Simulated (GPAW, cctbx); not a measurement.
# Structure factors of VIr₃ by PBE, LDA and SCAN

VIr₃ (space group Pm3̄m, No. 221); a = 3.832 Å. The same cell was run with PBE, LDA and SCAN in GPAW, and the bars show how far three structure factors of the conventional cell lie from those by PBE. The geometry is the one relaxed with PBE. The run is spin-polarised and started ferromagnetic. Core electrons are frozen as in free atoms, for SCAN as in those by PBE.

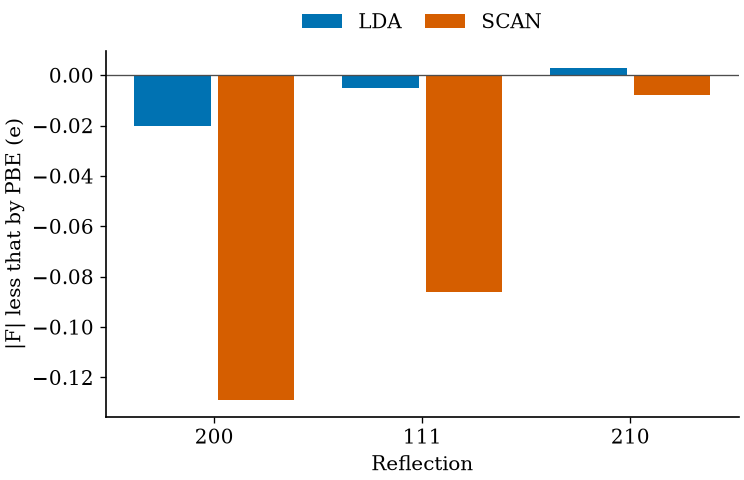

| functional | F(200) (e) | F(111) (e) | F(210) (e) |
| --- | --- | --- | --- |
| PBE | 196.138 | 205.092 | 44.150 |
| LDA | 196.118 | 205.087 | 44.153 |
| SCAN | 196.009 | 205.006 | 44.142 |

The largest difference is −0.129 e, by SCAN on 200. For comparison, bonding itself changes |F| of 200 by −0.428 e with PBE, so the functional matters on that scale. The structure is taken as given: this run doesn't tell whether it is the form that the compound takes at room conditions.

Unless a measurement is named, the values are calculated.

Run times and hardware (VIr3), on shared hosts:

| program | run | level | atoms | k-mesh | cutoff | hardware | runs | wall time |
| --- | --- | --- | --- | --- | --- | --- | --- | --- |
| GPAW | SCF and density | PBE, spin-polarised | 4 | 6×6×6 | 450 eV | 4 MPI ranks of Arm Neoverse N1 | 1 | 34 s |
| cctbx | structure factors | – | – | – | – | 1 thread of Arm Neoverse N1 | 2 | 0.46 to 0.47 s each |
| GPAW | SCF and density | LDA, spin-polarised | 4 | 6×6×6 | 450 eV | 4 MPI ranks of Arm Neoverse N1 | 1 | 31 s |
| GPAW | SCF and density | SCAN, spin-polarised | 4 | 6×6×6 | 450 eV | 4 MPI ranks of Arm Neoverse N1 | 1 | 91 s |

Each time is that of one step. Some steps read the files of earlier runs, which need not all be listed here.
